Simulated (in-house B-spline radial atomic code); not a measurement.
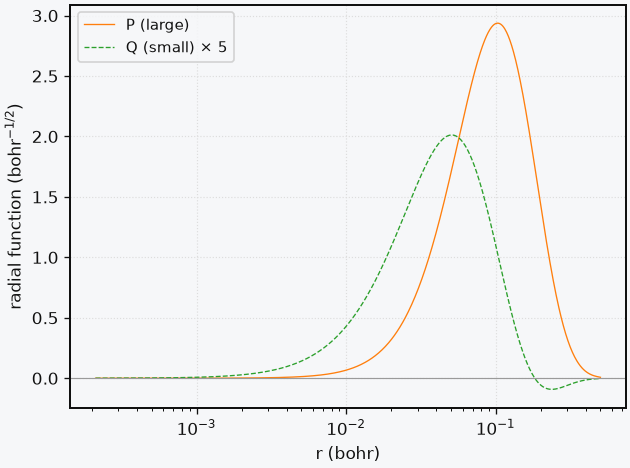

Am⁷⁰⁺ (Z = 95, 25 electrons) in the configuration [He] 2s2 2p5 3s2 3p6 3d8 (2p1/2: 1, 2p3/2: 4, 3d3/2: 3.2, 3d5/2: 4.8). The calculation used an in-house B-spline radial code at this level: Dirac-Hartree-Fock, average of configuration, Fermi nucleus, basis-set limit.

```
Z = 95
electrons = 25.0
configuration = 1s2 2s2 2p-1 2p+4 3s2 3p6 3d8
hamiltonian = dirac
method = hf
spin_polarised = False
nucleus = fermi
rms_radius = 5.9048
mass_number = 243
atomic_mass = 243.061379889
speed_of_light = 137.035999084
```

The plot shows the large and small radial components of the 3d3/2 spinor.

**Describe it and give its main numbers.**

The spinor has κ = 2: the large component has l = 2 and 0 radial nodes, the small one has l = 1. The small component carries 1.0 % of the norm; ⟨r⟩ = 0.122 bohr and the eigenvalue is −8877 eV.

The run behind this needed 0.29 s (wall time) on one thread (processor not recorded).
